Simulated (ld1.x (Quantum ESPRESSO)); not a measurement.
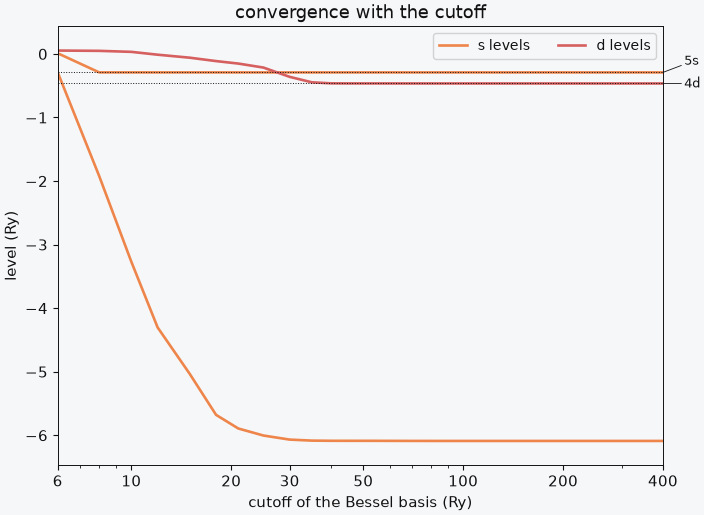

*The pseudo-atom Hamiltonian at the reference potential is diagonalised in spherical Bessel functions (20 bohr box) up to the cutoff. Curves: the lowest levels of each channel that holds a bound state. Dotted lines: the all-electron valence levels.*

- Ghost states: ghost state below the valence levels: s at -82.8 eV (p not tested). A ghost is a state of the pseudo-atom that lies below a valence level of its channel, or is bound in a channel without one, and matches no all-electron valence level; bound levels above the valence ones can be real empty states. In Ry: s -6.09.
- Onset of the ghost: the lowest s curve lies clearly below the lowest valence level of its channel from about 8 Ry on and ends at -6.09 Ry.
- All-electron valence levels: 5s: -0.29 Ry; 4d: -0.46 Ry. The potential isn't sound: its overlap operator has a negative eigenvalue, -0.28.

# Run report: Rh, pseudopotential generation (part 1 of 2)

- system: rhodium (Rh, Z = 45), core [Ar] 3d10 4s2, reference valence 4p6 4d8 5s1 5p0, valence charge 15.
- method: PAW potential, PBEsol, non-relativistic, made with ld1.x (Quantum ESPRESSO) 7.5

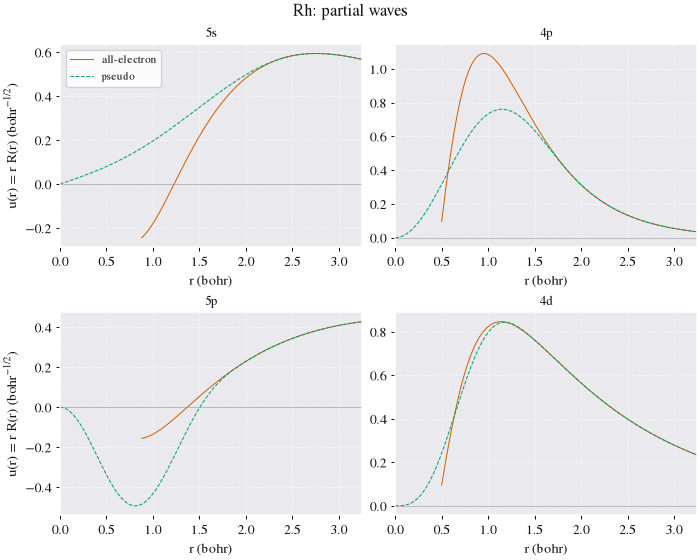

*All-electron valence functions (solid) with their pseudo partners (dashed). The innermost oscillations of some all-electron curves aren't drawn. Reference configuration 4p6 4d8 5s1 5p0.*

- Matching radii: 5s at 2.50 bohr; 4p at 2.05 bohr; 5p at 2.05 bohr; 4d at 1.55 bohr. The curves merge smoothly, so the plot gives these only roughly.
- Nodes of the pseudo-waves: 5s has no node; 4p has no node; 5p has a node at about 1.5 bohr; 4d has no node. A node in 5p is allowed, since a lower shell of the same l is also in the valence. The potential isn't sound: its ghost test gives ghost state below the valence levels: s at -82.8 eV (p not tested); its overlap operator has a negative eigenvalue, -0.28.

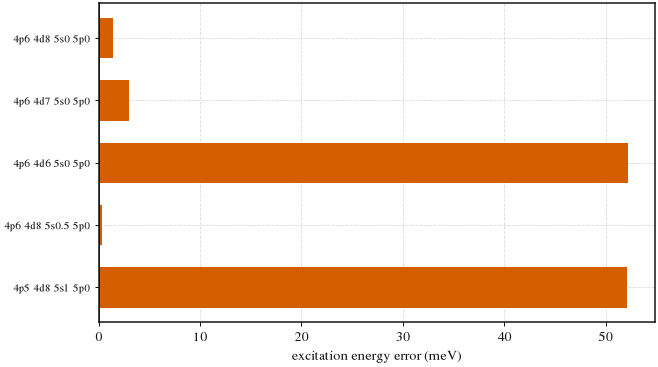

*Errors, all-electron minus pseudo, of the energies of valence configurations relative to the unpolarised reference 4p6 4d8 5s1 5p0. Not all tests gave a result: test run stopped at test 6 of 7 (negative rho).*

- Worst configuration: 4p6 4d6 5s0 5p0 (charge +3): the error is +52 meV on an all-electron energy of +59.63 eV relative to the reference, or 0.088 %.
- Errors in meV: 4p6 4d8 5s0 5p0: +1.4; 4p6 4d7 5s0 5p0: +3.0; 4p6 4d6 5s0 5p0: +52; 4p6 4d8 5s0.5 5p0: +0.3; 4p5 4d8 5s1 5p0: +52.

Input and output of the run follow.

Input file:
```
 &input
   title='Rh', zed=45., rel=0, dft='PBESOL', iswitch=3,
   config='[Kr] 4d8 5s1 5p0',
   nld=3, rlderiv=2.70, eminld=-6.0, emaxld=5.0, deld=0.02
 /
 &inputp
   pseudotype=3, lpaw=.true., tm=.true., lloc=-2, rcloc=1.25,
   nlcc=.true., new_core_ps=.true.,
   which_augfun='PSQ', rmatch_augfun_nc=.true.,
   file_pseudopw='Rh.UPF', file_wfcaegen='ae.wfc', file_wfcncgen='nc.wfc', file_beta='beta', file_chi='chi', file_wfcusgen='us.wfc'
 /
6
5S  1  0   1.00   0.00  2.10  2.50  0.0
5S  1  0   0.00   0.05  2.10  2.50  0.0
4P  2  1   6.00   0.00  1.50  2.05  0.0
5P  3  1   0.00   0.00  1.50  2.05  0.0
4D  3  2   8.00   0.00  1.30  1.55  0.0
4D  3  2   0.00   1.60  1.30  1.55  0.0
 &test
   configts(1)='4p6 4d8 5s1 5p0'
 /
```

Input of the test run:
```
 &input
   title='Rh', zed=45., rel=0, dft='PBESOL', iswitch=2,
   config='[Kr] 4d8 5s1 5p0'
 /
 &test
   file_pseudo='Rh.UPF', nconf=8,
   configts(1)='4p6 4d8 5s1 5p0',
   configts(2)='4p6 4d8 5s0 5p0',
   configts(3)='4p6 4d7 5s0 5p0',
   configts(4)='4p6 4d6 5s0 5p0',
   configts(5)='4p6 4d8 5s0.5 5p0',
   configts(6)='4p5 4d8 5s1 5p0',
   configts(7)='4p6 4d7 5s1 5p1',
   configts(8)='4p6 4d8.5 5s0.5 5p0'
 /
```

Run as:
```bash
ld1.x < Rh.in > Rh.out
```

Log:
```
     Program LD1 v.7.5
     --------------------------- All-electron run ----------------------------

     Rh

     atomic number is 45.00
     dft =PBESOL   lsd =0 sic =0 latt =0  beta=0.20 tr2=1.0E-14
     Exchange-correlation= PBESOL
                           (   1   4  10   8   0   0   0)
     mesh =1233 r(mesh) =  98.82371 a.u. xmin = -7.00 dx = 0.01250
     1 Ry =  13.60569312 eV

     n l     nl                  e(Ry)          e(Ha)          e(eV)
     1 0     1S 1( 2.00)     -1643.4028      -821.7014    -22359.6336
     2 0     2S 1( 2.00)      -233.7255      -116.8628     -3179.9975
     2 1     2P 1( 6.00)      -216.7194      -108.3597     -2948.6181
     3 0     3S 1( 2.00)       -41.5673       -20.7836      -565.5518
     3 1     3P 1( 6.00)       -34.8320       -17.4160      -473.9137
     4 0     4S 1( 2.00)        -5.6445        -2.8223       -76.7978
     4 1     4P 1( 6.00)        -3.6021        -1.8010       -49.0089
     3 2     3D 1(10.00)       -22.4085       -11.2042      -304.8826
     4 2     4D 1( 8.00)        -0.4645        -0.2323        -6.3201
     5 0     5S 1( 1.00)        -0.2904        -0.1452        -3.9511
     5 1     5P 1( 0.00)        -0.0595        -0.0297        -0.8094

     final scf error:  9.8E-15 reached in  26 iterations

     Etot =   -9370.687928 Ry,   -4685.343964 Ha, -127494.704301 eV

     Ekin =    9366.084765 Ry,    4683.042383 Ha,  127432.075078 eV
     Encl =  -22316.916361 Ry,  -11158.458181 Ha, -303637.115461 eV
     Eh   =    3846.857546 Ry,    1923.428773 Ha,   52339.163253 eV
     Exc  =    -266.713878 Ry,    -133.356939 Ha,   -3628.827171 eV

     normalization and overlap integrals

     s(1S/1S) =  1.000000  <r> =   0.0339  <r2> =    0.0015  r(max) =   0.0225
     s(2S/2S) =  1.000000  <r> =   0.1473  <r2> =    0.0255  r(max) =   0.1247
     s(2P/2P) =  1.000000  <r> =   0.1260  <r2> =    0.0193  r(max) =   0.0984
     s(3S/3S) =  1.000000  <r> =   0.4033  <r2> =    0.1859  r(max) =   0.3654
     s(3P/3P) =  1.000000  <r> =   0.3961  <r2> =    0.1821  r(max) =   0.3520
     s(4S/4S) =  1.000000  <r> =   1.0100  <r2> =    1.1568  r(max) =   0.9101
     s(4P/4P) =  1.000000  <r> =   1.0949  <r2> =    1.3761  r(max) =   0.9568
     s(3D/3D) =  1.000000  <r> =   0.3701  <r2> =    0.1635  r(max) =   0.2918
     s(4D/4D) =  1.000000  <r> =   1.5716  <r2> =    3.0847  r(max) =   1.1398
     s(5S/5S) =  1.000000  <r> =   3.4292  <r2> =   13.6661  r(max) =   2.7686
     s(5P/5P) =  1.000000  <r> =   5.3712  <r2> =   35.0499  r(max) =   3.9288

     ------------------------ End of All-electron run ------------------------

     --------------------- Generating PAW atomic setup --------------------

      Generating local potential from pseudized AE potential:
      Matching radius rcloc =   1.2500
      Enforcing V''(0)=0 (lloc=-2)

      Local pseudo, rcloc= 1.244 Estimated cut-off energy=    20.54 Ry

      Computing core charge for nlcc:

       r > 0.67 : true rho core
      Core charge pseudized with two Bessel functions
      Integrated core pseudo-charge :  16.29
      Wfc-us  5S rcutus= 2.505  Estimated cut-off energy=     6.85 Ry
      Wfc-us  5S rcutus= 2.505  Estimated cut-off energy=     7.29 Ry
      Wfc-us  4P rcutus= 2.051  Estimated cut-off energy=    20.82 Ry
      Wfc-us  5P rcutus= 2.051  Estimated cut-off energy=    39.02 Ry
      Wfc-us  4D rcutus= 1.558  Estimated cut-off energy=    47.14 Ry
      Wfc-us  4D rcutus= 1.558  Estimated cut-off energy=    58.41 Ry

     Required augmentation: PSQ   radius:    2.500000

     Q pseudized with Bessel functions
     Expected ecutrho=     303.1423 due to l1=  2   l2=  2

     Estimated PAW energy = -404.067637 Ryd

     The PAW screened D coefficients
     0.57489     0.60540     0.00000     0.00000     0.00000     0.00000
     0.60540     0.63777     0.00000     0.00000     0.00000     0.00000
     0.00000     0.00000    -1.54086     0.89199     0.00000     0.00000
     0.00000     0.00000     0.89199     0.37138     0.00000     0.00000
     0.00000     0.00000     0.00000     0.00000    -0.33023    -0.23268
     0.00000     0.00000     0.00000     0.00000    -0.23268    -0.14804

     The PAW descreened D coefficients (US)
     0.67831     0.67909     0.00000     0.00000     0.00000     0.00000
     0.67909     0.67939     0.00000     0.00000     0.00000     0.00000
     0.00000     0.00000     3.28675    -0.30705     0.00000     0.00000
     0.00000     0.00000    -0.30705    -1.80662     0.00000     0.00000
     0.00000     0.00000     0.00000     0.00000     0.49121     0.53356
     0.00000     0.00000     0.00000     0.00000     0.53356     0.37280

     ------------------- End of pseudopotential generation -------------------

     --------------------------- All-electron run ----------------------------

     Rh

     atomic number is 45.00
     dft = SLA  PW   PSX  PSC   lsd =0 sic =0 latt =0  beta=0.20 tr2=1.0E-14
     Exchange-correlation=  SLA  PW   PSX  PSC
                           (   1   4  10   8   0   0   0)
     mesh =1233 r(mesh) =  98.82371 a.u. xmin = -7.00 dx = 0.01250
     1 Ry =  13.60569312 eV

     n l     nl                  e(Ry)          e(Ha)          e(eV)
     1 0     1S 1( 2.00)     -1643.4028      -821.7014    -22359.6336
     2 0     2S 1( 2.00)      -233.7255      -116.8628     -3179.9975
     2 1     2P 1( 6.00)      -216.7194      -108.3597     -2948.6181
     3 0     3S 1( 2.00)       -41.5673       -20.7836      -565.5518
     3 1     3P 1( 6.00)       -34.8320       -17.4160      -473.9137
     4 0     4S 1( 2.00)        -5.6445        -2.8223       -76.7978
     4 1     4P 1( 6.00)        -3.6021        -1.8010       -49.0089
     3 2     3D 1(10.00)       -22.4085       -11.2042      -304.8826
     4 2     4D 1( 8.00)        -0.4645        -0.2323        -6.3201
     5 0     5S 1( 1.00)        -0.2904        -0.1452        -3.9511
     5 1     5P 1( 0.00)        -0.0595        -0.0297        -0.8094

     final scf error:  9.8E-15 reached in  26 iterations

     Etot =   -9370.687928 Ry,   -4685.343964 Ha, -127494.704301 eV

     Ekin =    9366.084765 Ry,    4683.042383 Ha,  127432.075078 eV
     Encl =  -22316.916361 Ry,  -11158.458181 Ha, -303637.115461 eV
     Eh   =    3846.857546 Ry,    1923.428773 Ha,   52339.163253 eV
     Exc  =    -266.713878 Ry,    -133.356939 Ha,   -3628.827171 eV

     normalization and overlap integrals

     s(1S/1S) =  1.000000  <r> =   0.0339  <r2> =    0.0015  r(max) =   0.0225
     s(2S/2S) =  1.000000  <r> =   0.1473  <r2> =    0.0255  r(max) =   0.1247
     s(2P/2P) =  1.000000  <r> =   0.1260  <r2> =    0.0193  r(max) =   0.0984
     s(3S/3S) =  1.000000  <r> =   0.4033  <r2> =    0.1859  r(max) =   0.3654
     s(3P/3P) =  1.000000  <r> =   0.3961  <r2> =    0.1821  r(max) =   0.3520
     s(4S/4S) =  1.000000  <r> =   1.0100  <r2> =    1.1568  r(max) =   0.9101
     s(4P/4P) =  1.000000  <r> =   1.0949  <r2> =    1.3761  r(max) =   0.9568
     s(3D/3D) =  1.000000  <r> =   0.3701  <r2> =    0.1635  r(max) =   0.2918
     s(4D/4D) =  1.000000  <r> =   1.5716  <r2> =    3.0847  r(max) =   1.1398
     s(5S/5S) =  1.000000  <r> =   3.4292  <r2> =   13.6661  r(max) =   2.7686
     s(5P/5P) =  1.000000  <r> =   5.3712  <r2> =   35.0499  r(max) =   3.9288

     ------------------------ End of All-electron run ------------------------

     Computing logarithmic derivative in   2.68346
     Computing logarithmic derivative in   2.68346
     Computing the partial wave expansion
     R is outside the sphere for l=    0 j= 0.00
     R is outside the sphere for l=    0 j= 0.00
     R is outside the sphere for l=    1 j= 0.00
     R is outside the sphere for l=    1 j= 0.00
     R is outside the sphere for l=    2 j= 0.00
     R is outside the sphere for l=    2 j= 0.00

     ---------------------- Testing the pseudopotential ----------------------

     Rh

     atomic number is 45.00   valence charge is 15.00
     dft = SLA  PW   PSX  PSC   lsd =0 sic =0 latt =0  beta=0.20 tr2=1.0E-14
     mesh =1233 r(mesh) =  98.82371 xmin = -7.00 dx = 0.01250

     n l     nl             e AE (Ry)        e PS (Ry)    De AE-PS (Ry)
     2 1     4P   1( 6.00)       -3.60209       -3.60209       -0.00000
     3 2     4D   1( 8.00)       -0.46452       -0.46452       -0.00000
     1 0     5S   1( 1.00)       -0.29040       -0.29040        0.00000
     3 1     5P   1( 0.00)       -0.05949       -0.05949        0.00000

     eps = 5.0E-16  iter =  4

     Etot =   -9370.687928 Ry,   -4685.343964 Ha, -127494.704301 eV
     Etotps =  -404.067637 Ry,    -202.033818 Ha,   -5497.620270 eV

     Ekin =     241.434879 Ry,     120.717439 Ha,    3284.888866 eV
     Encl =    -520.587240 Ry,    -260.293620 Ha,   -7082.950232 eV
     Ehrt =     141.798603 Ry,      70.899301 Ha,    1929.268275 eV
     Ecxc =    -266.713878 Ry,    -133.356939 Ha,   -3628.827179 eV
     (Ecc =     -59.803555 Ry,     -29.901778 Ha,    -813.668818 eV)

     ---------------------- End of pseudopotential test ----------------------
```

Output of the test run (extracts):
```
     ---------------------- Testing the pseudopotential ----------------------

     Rh

     atomic number is 45.00   valence charge is 15.00
     dft =SLA  PW   PSX  PSC   lsd =0 sic =0 latt =0  beta=0.20 tr2=1.0E-14
     mesh =1233 r(mesh) =  98.82371 xmin = -7.00 dx = 0.01250

     n l     nl             e AE (Ry)        e PS (Ry)    De AE-PS (Ry)
     2 1     4P   1( 6.00)       -3.60209       -3.60209       -0.00000
     3 2     4D   1( 8.00)       -0.46452       -0.46452       -0.00000
     1 0     5S   1( 1.00)       -0.29040       -0.29040        0.00000
     3 1     5P   1( 0.00)       -0.05949       -0.05949        0.00000

     eps = 7.2E-16  iter =  4

     Etot =   -9370.687928 Ry,   -4685.343964 Ha, -127494.704301 eV
     Etotps =  -404.067637 Ry,    -202.033818 Ha,   -5497.620269 eV

     Ekin =     241.434879 Ry,     120.717439 Ha,    3284.888867 eV
     Encl =    -520.587240 Ry,    -260.293620 Ha,   -7082.950232 eV
     Ehrt =     141.798603 Ry,      70.899301 Ha,    1929.268275 eV
     Ecxc =    -266.713878 Ry,    -133.356939 Ha,   -3628.827179 eV
     (Ecc =     -59.803555 Ry,     -29.901778 Ha,    -813.668818 eV)

     ---------------------- End of pseudopotential test ----------------------
```

(Continued in part 2.) Outcome of the run: generated, but the overlap operator is not positive, so unusable.

Cost: the run behind this took 2.8 s of wall time on one thread (processor not recorded).
